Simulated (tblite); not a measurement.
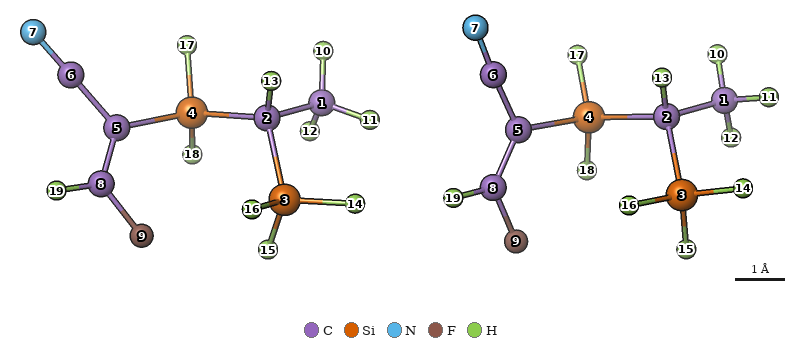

Two geometries of C$_{5}$H$_{10}$FNSi$_{2}$, drawn at one scale. One is the start of a relaxation, the other its converged end. A ball-and-stick model, seen from a free direction.

Method: tblite, GFN2-xTB geometry optimisation, gas phase. 

**Which of the two is the end point?**

The right one is the relaxed one. N7 moves most after the best rigid fit: 1.22 Å. By element the largest moves are N 1.22 Å, F 0.87 Å, H 0.73 Å, C 0.70 Å, Si 0.23 Å. Some distances before and after: Si4–C5 1.837 → 1.905 Å, C2–Si3 1.858 → 1.914 Å, C5–C6 1.456 → 1.401 Å, C2–Si4 1.846 → 1.901 Å. Bond angles that change, for instance: C2–Si4–C5 115.0° → 107.7°, Si4–C2–H13 114.3° → 107.2°, C2–C1–H12 104.9° → 110.8°. Among other motions, groups turn about Si4–C5 by about 30°. The energy falls by 56.0 kJ/mol in 133 geometry steps. The run took 0.74 s on 1 thread of AMD EPYC 9R45 96-Core Processor, with other jobs on the host.
